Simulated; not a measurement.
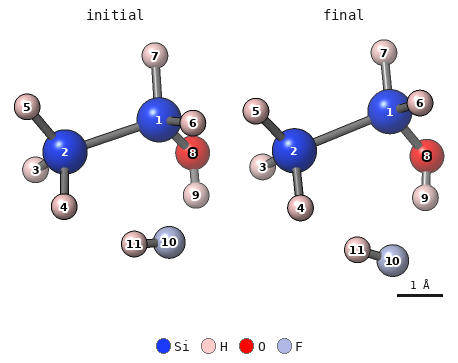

The structure of Si2H7OF before (left) and after (right) a relaxation, at one scale.

Style: ball-and-stick. Shown at a tilt.

The run was meant to prepare an end point of a later path (reaction) calculation, from a guessed geometry; whether the relaxed structure still is that end point isn't judged here.

These are results of RKS PBE0-D4/def2-SVP, not measurements. Settings: no spin polarisation; force threshold 0.03 eV/Å; at most 50 steps.

Question: Summarise the run.

Answer: Over 10 accepted moves (11 points after the start) the energy falls by 13.1 kJ/mol. Largest force component: 1.3 eV/Å at the start, 0.012 eV/Å at the end. The line search rejected the trial step at point 7 of the run, counted from 0. The forces were under the threshold at step 8 (counted from 0), but the run went on from there. The atom that moves furthest after the best rigid fit is F10 (0.48 Å). By element the largest moves are F 0.48 Å, H 0.45 Å, O 0.27 Å, Si 0.19 Å. Among the contacts that change: Si1–Si2 2.261 → 2.357 Å, Si1–O8 1.665 → 1.659 Å, F10–H11 0.927 → 0.933 Å, O8–H9 0.964 → 0.968 Å. Among the angles between lasting bonds that change: Si2–Si1–O8 113.4° → 110.1°, Si2–Si1–H7 106.7° → 109.3°, H7–Si1–O8 105.3° → 107.7°. Cost: 27 s on 2 threads of Arm Neoverse V2, with other jobs on the host, peak memory 0.2 GiB.
